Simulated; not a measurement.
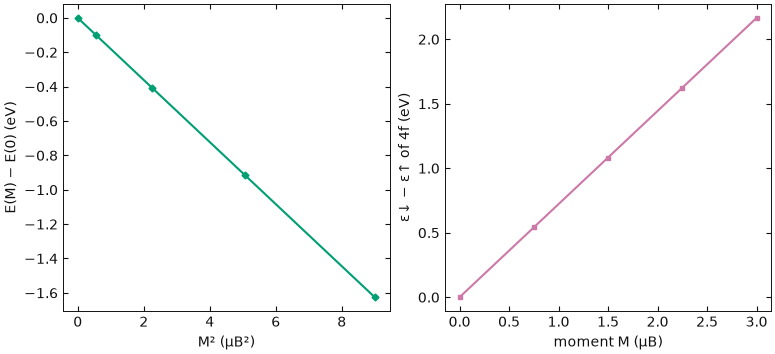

For Nd³⁺ in [Xe] 4f3, the spin moment of the 4f shell is fixed at a series of values. The calculation used the in-house radial solver at this level: scalar-relativistic Kohn-Sham, PBEsol, spin-polarised, spherical densities, finite nucleus. The plot shows the energy and the exchange splitting.

**What is the spin-polarisation energy, and which exchange integral follows?**

The energy falls with the moment, to −1.63 eV at M = 3 μB, the largest moment run, in line with Hund's first rule (at fractional spins the functional's fractional-spin error adds to the fall). A fit E = −I M²/4 gives an exchange integral I of about 0.72 eV, and the exchange splitting grows nearly in proportion to M, to 2.17 eV (0.72 eV per μB).

Timing: 5 timed runs behind this took 0.23 to 0.25 s of wall time each (median 0.23 s), on one thread (processor not recorded).
